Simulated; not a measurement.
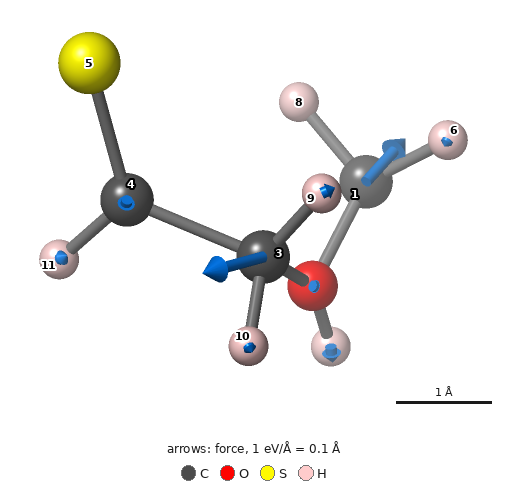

Starting geometry of C$_{3}$H$_{6}$OS with the computed forces as blue arrows. The picture is a ball-and-stick view, seen at a tilt.

The run was meant to prepare an end point of a later path (hydrogen shift) calculation, from a guessed geometry; whether the relaxed structure still is that end point isn't judged here.

Computed with RKS PBE-D4/STO-3G. (no spin polarisation; force threshold 0.02 eV/Å; at most 50 steps)

**Is this structure relaxed? If not, where do the atoms go?**

It isn't relaxed: the largest force vector, on a C atom, is 9.18 eV/Å. The final displacements have little in common with the starting forces (cosine between the two patterns 0.02). After 38 accepted moves (39 points after the start) the energy has fallen by 6.909 eV. The largest force component goes from 8 to 0.018 eV/Å. The line search rejected the trial step at point 22 of the run, counted from 0. An H atom moves most after the best rigid fit: 2.78 Å. By element the largest moves are H 2.78 Å, S 1.73 Å, O 1.29 Å, C 1.19 Å. Some distances before and after: C–S 3.980 → 1.864 Å, C–O 1.393 → 3.015 Å, C–C 2.272 → 3.033 Å, C–C 1.555 → 1.350 Å. New bonds form: C–S (3.98 → 1.86 Å). Bonds break: C–O (1.39 → 3.02 Å). Among the angles between lasting bonds that change: C–C–H 102.5° → 120.9°, C–C–H 107.6° → 121.5°, S–C–H 123.4° → 112.2°. Cost: 93 s on 1 thread of Intel(R) Xeon(R) Platinum 8488C (Sapphire Rapids), with other jobs on the host, peak memory 0.15 GiB.

Limits of the set-up: STO-3G is a minimal basis, so the numbers are rough.
